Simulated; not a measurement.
# C3HLi (SMILES [Li][c]1[c][cH+]1) (charge +1, doublet): what the fields show

```xyz
5

C     0.8817   -0.0761    0.9574
C    -0.2204   -0.5844    0.3299
C     0.9440   -0.1332   -0.3635
Li   -2.1104   -1.3947    0.2255
H     1.3914   -0.0045   -1.3378
```

Geometry: B3LYP-D4/def2-TZVP.

Level of theory: isolated molecule in a Gaussian basis; Kohn-Sham density functional theory, functional PBE0.

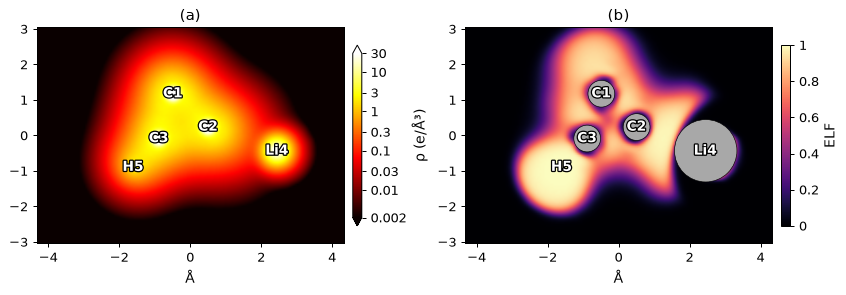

Figure 1. (a) total electron density; (b) electron localisation function on the molecular plane. Grey discs cover the atomic cores in the ELF map.

### Describe what can be read from this map.

- The section cuts through C, Li and H sites.
- C–C (1.32 Å): ρ at the midpoint is about 2.2 e/Å³; the ELF peaks at about 0.85 between the atoms: a short, multiple covalent bond.
- C–Li (2.06 Å): ρ at the midpoint is about 0.42 e/Å³; the ELF peaks at about 1 in the valence shell of C, 0.8 Å from its nucleus, and is about 0.95 at the midpoint.
- C–H (1.08 Å): the density is about 2.2 e/Å³ at the midpoint; the ELF climbs to about 1 towards the hydrogen, as it does in any bond to H; an ordinary covalent bond to hydrogen.
- C–C (1.37 Å): the density is about 2.2 e/Å³ at the midpoint; the ELF peaks at about 0.85 between the atoms (a covalent bond).
- C–C (1.43 Å): ρ at the midpoint is about 1.9 e/Å³; the ELF peaks at about 0.80 between the atoms: localised, covalent bonding.
- The ELF also peaks beside C1, away from the bonds: non-bonding electrons, paired or unpaired.

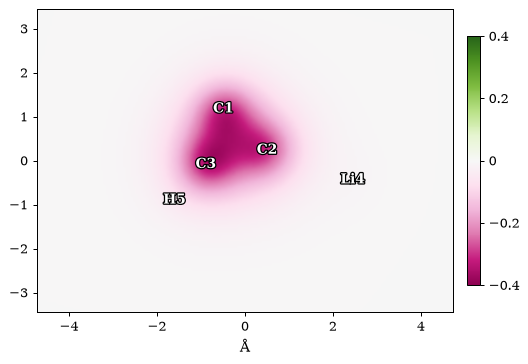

Figure 2. The HOMO−1 (β) on a plane 0.8 Å above the molecular plane (values in Å⁻³ᐟ²; the overall sign is arbitrary).

### Where does this orbital lie, and at what energy?

By Hirshfeld shares it lies mainly on C3 (about 35 %), C1 (about 30 %) and C2 (about 30 %); it changes sign across the molecular plane (π type); π-bonding across C1–C2, C1–C3 and C2–C3. Its energy is −16.32 eV.

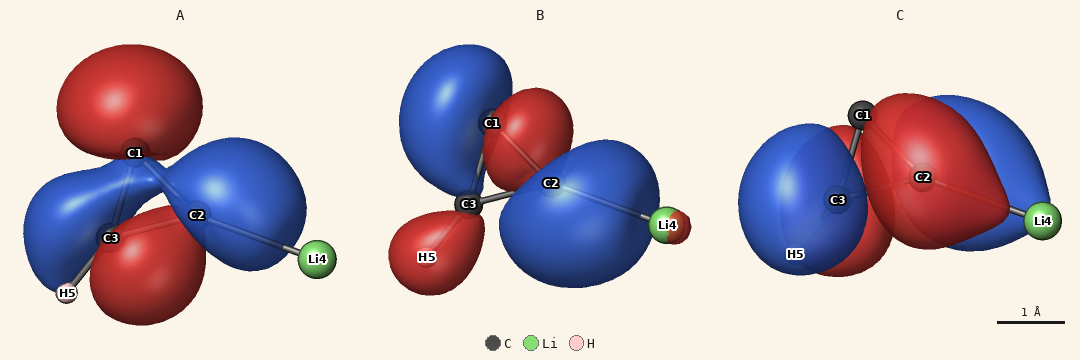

Figure 3. Three frontier orbitals at ±0.1 Å⁻³ᐟ² (blue and red are the two phases), in no order.

### Which picture is the HOMO−1, the HOMO and the LUMO? All are α orbitals.

B is the HOMO−1 (α) (−14.26 eV). Its weight (Hirshfeld) is mainly on C2 (about 50 %), C1 (about 30 %) and C3 (about 10 %); it is symmetric in the molecular plane (an in-plane orbital: σ, lone-pair or in-plane π type). A is the HOMO (α) (−13.12 eV). By Hirshfeld shares it lies mainly on C1 (about 40 %), C2 (about 30 %) and C3 (about 25 %); it is symmetric in the molecular plane (an in-plane orbital: σ, lone-pair or in-plane π type). C is the LUMO (α) (−6.53 eV). By Hirshfeld shares it lies mainly on C2 (about 40 %) and C3 (about 35 %); it changes sign across the molecular plane (π type); π-antibonding (a node) across C2–C3.

### What is the gap between the highest occupied and lowest empty α orbitals?

6.59 eV between the orbital energies.

Time and hardware: the run behind this (5 atoms in its input) took 5.4 s on 2 threads of Arm Neoverse N1. The command was `dft run input.yaml --threads 2 --pin off --max-ram 4350MiB --events-out events.jsonl --progress --plain --runs-dir runs`. The host was shared, and the program was a development build.
